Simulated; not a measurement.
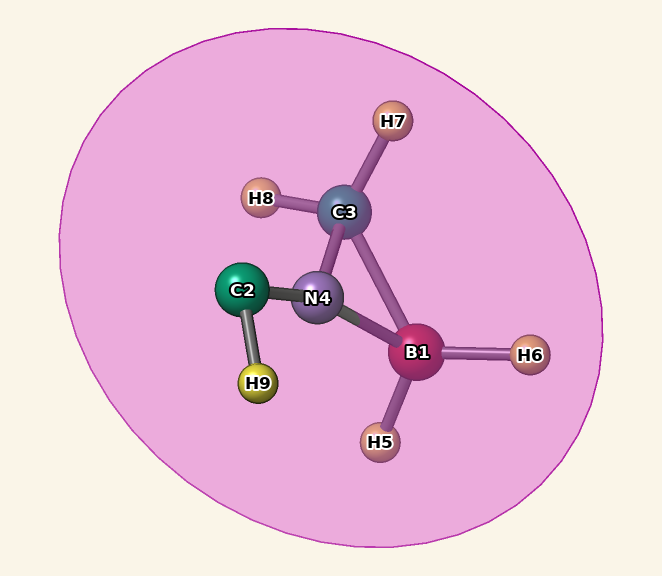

A disc through the centre of mass is drawn in. Depth is shown by fading: the farther an atom, the more it takes the colour of the background. The species has charge −1 and is a spin singlet. Computed geometry: PBE0-D4/def2-TZVPD optimisation. No frequency run is at hand to confirm it as a minimum.

Q: Is the plane of the disc a mirror plane of the structure?

A: No. The point group is Cs, with 1 mirror plane, and this plane isn't one of its mirror planes.

Timing: the PBE0-D4/def2-TZVPD run behind this (9 atoms in its input) took 12 s of wall time on 2 threads of Intel Xeon 6975P-C. The host was shared, and the program was a development build.
